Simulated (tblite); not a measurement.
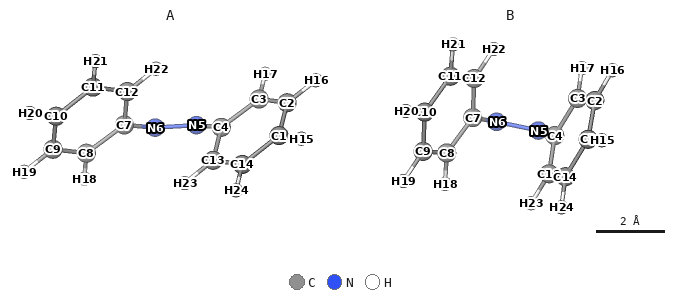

Two geometries of C₁₂H₁₀N₂, drawn at one scale. One is the start of a relaxation, the other its converged end. The picture is a ball-and-stick view, seen face on.

These are results of GFN2-xTB geometry optimisation, gas phase (tblite), not measurements. 

> Which one is relaxed?

Structure A is the relaxed one. After 108 geometry steps the energy has fallen by 0.557 eV. The largest moves after the best rigid fit, 1.48 Å, are those of H16 and H19. Largest moves by element: H 1.48 Å, C 1.03 Å, N 0.46 Å. Near-neighbour distances that change, for instance: N5–N6 1.264 → 1.225 Å, C4–N5 1.426 → 1.388 Å, C4–C13 1.369 → 1.398 Å, C1–H15 1.107 → 1.080 Å. Bond angles that change, for instance: N5–N6–C7 115.0° → 126.0°, C4–N5–N6 115.6° → 126.1°, C7–C8–C9 124.0° → 119.9°. Among other motions, torsion angles change about N6–C7 by about 35°, C4–N5 by about 35°.

The GFN2-xTB geometry optimisation behind this (24 atoms in its input) took 1.2 s on 2 threads of Intel Xeon Platinum 8488C, with a peak memory of 0.18 GiB. The host was shared with other jobs, which can slow a run.
